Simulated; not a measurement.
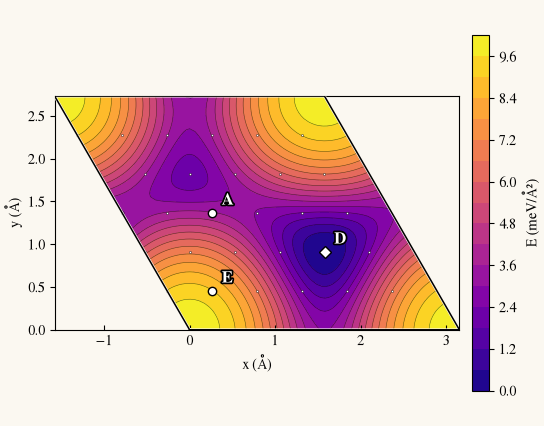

A bilayer of two MoS₂ sheets of the 1H type, the upper one turned by 180 degrees about the normal (6 atoms in the cell). The upper layer of a bilayer is slid over the lower one; relaxed at each slide: the heights of all atoms; the origin of the map has S6 above S2. Places are given modulo a cell vector. The map is drawn in real space over the plane of the slide. Grid: 6 × 6 points; 10 points were computed and 26 follow by symmetry. All energies are given in meV/Å² relative to the lowest grid point. The calculation used DFT PBE+D3(BJ), scalar-relativistic, plane waves, PAW. Settings: cutoff 420 eV, k-mesh 9×9×1, gaussian smearing 0.05 eV, no spin polarisation.

The picture shows filled contours, dots at the grid points, the outline of one cell of the plane, lettered points. Between grid points the surface is interpolated.

Q: Is A the lowest point of the computed grid?

A: No. A lies 3.7 meV/Å² above the lowest grid point, which is at (4/6, 2/6) of the cell vectors.

Q: Rank the lettered points by energy, lowest first.

A: D (0.0 meV/Å²), A (3.7 meV/Å²), E (9.0 meV/Å²).

PAW datasets: the set soft_1.

Time and hardware: a run of the calculation behind this (6 atoms in its input) took 10 min (wall time) on one thread of Intel Xeon Platinum 8488C (Sapphire Rapids). The command was `dft run input.yaml --threads 1 --pin off --max-ram 3072MiB --backend cpu --events-out ev --progress --plain --runs-dir out`. The host was shared, and the program was a development build.
